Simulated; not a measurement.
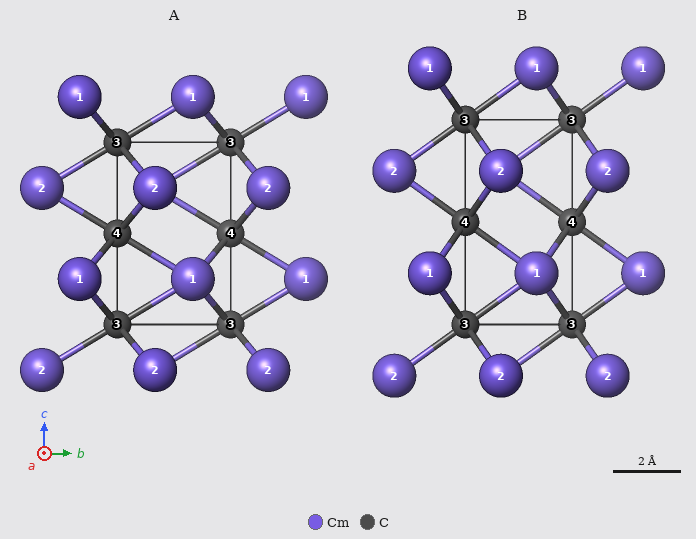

Two geometries of solid CmC (built on the antiNiAs type) (coarse preliminary run), drawn at one scale. One is the start of a relaxation, the other its converged end. Style: ball-and-stick. Shown: the cell of the calculation, along the a axis.

All numbers below come from DFT PBE, scalar-relativistic, plane waves, PAW. Set-up: plane-wave cutoff 420 eV; k-point mesh 6 × 6 × 4; occupations gaussian; smearing width 0.05 eV; collinear spin; cell relaxed at fixed volume; force threshold 0.04 eV/Å; at most 40 steps.

Question: Which geometry has the lower energy?

Answer: Structure B is the relaxed one. Over 6 accepted moves (8 points after the start) the energy falls by 78.8 meV per atom. All forces vanish by symmetry, so only the cell relaxes. The pressure goes from −7.69 to −9.71 GPa. At 2 points the geometry stayed and the basis and grid were re-selected for the new cell (energy shift of 4.4 meV per atom at most each time). No atom moves by more than 0.005 Å relative to the cell. The drawn cell changes at constant volume: a = b 3.915 → 3.691 Å (−5.7 %), c 5.457 → 6.141 Å (+12.5 %). Near-neighbour distances that change, for instance: Cm1–C3 2.640 → 2.626 Å. Among the angles between lasting bonds that change: C3–Cm1–C4 62.2° → 71.5°, C3–Cm1–C3 95.7° → 89.3°, Cm1–C3–Cm1 95.7° → 89.3°. The space group stays P6_3/mmc (No. 194). The run may lie on a higher electronic state than the lowest, so the end point isn't shown to be the ground-state structure. The run took about 70 core-seconds on a shared host.
